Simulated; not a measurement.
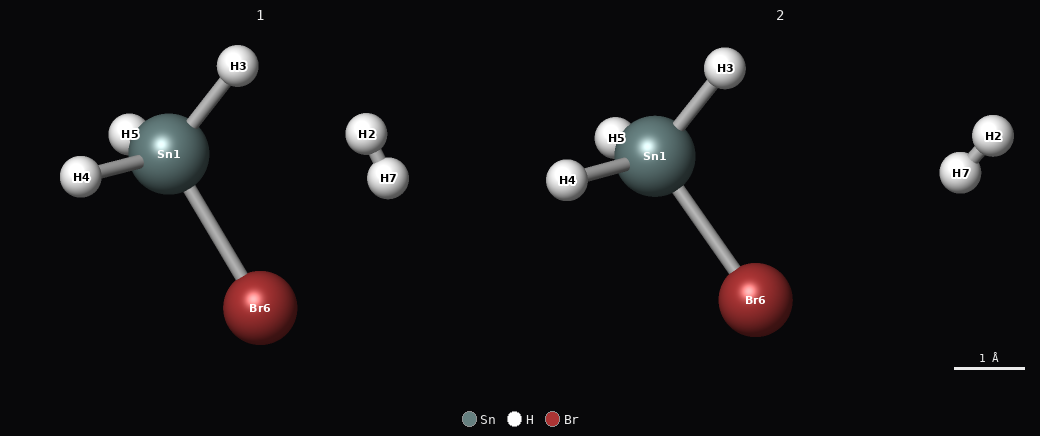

Two geometries of SnH5Br, drawn at one scale. One is the start of a relaxation, the other its converged end. Style: ball-and-stick. Shown at a tilt.

Computed with RHF/def2-SVP. Set-up: no spin polarisation; force threshold 0.03 eV/Å; at most 50 steps.

Which of the two is the end point?

Structure 2 is the relaxed one. The run was meant to prepare an end point of a later path (reaction) calculation, from a guessed geometry; whether the relaxed structure still is that end point isn't judged here. After 15 accepted moves (17 points after the start) the energy has fallen by 32.3 kJ/mol. The largest force component goes from 1.4 to 0.011 eV/Å. The line search rejected the trial steps at points 6, 12 of the run, counted from 0. The forces were under the threshold at step 7 (counted from 0), but the run went on from there. The largest move after the best rigid fit is that of H2, 1.58 Å. Largest moves by element: H 1.58 Å, Sn 0.50 Å, Br 0.38 Å. Near-neighbour distances that change, for instance: Sn1–Br6 2.570 → 2.517 Å, H2–H7 0.710 → 0.747 Å, Sn1–H3 1.692 → 1.700 Å. Bond angles that change, for instance: H3–Sn1–Br6 111.3° → 106.3°.

Limits of the set-up: Hartree-Fock leaves out electron correlation.

Timing: the run behind this (7 atoms in its input) took 40 s of wall time on one thread of Arm Neoverse V1, with a peak memory of 0.17 GiB. Command: `dft run input.yaml --threads 1 --pin off --max-ram 2048MiB --backend cpu --events-out ev --progress --plain --runs-dir out`. The host was shared, and the program was a development build.
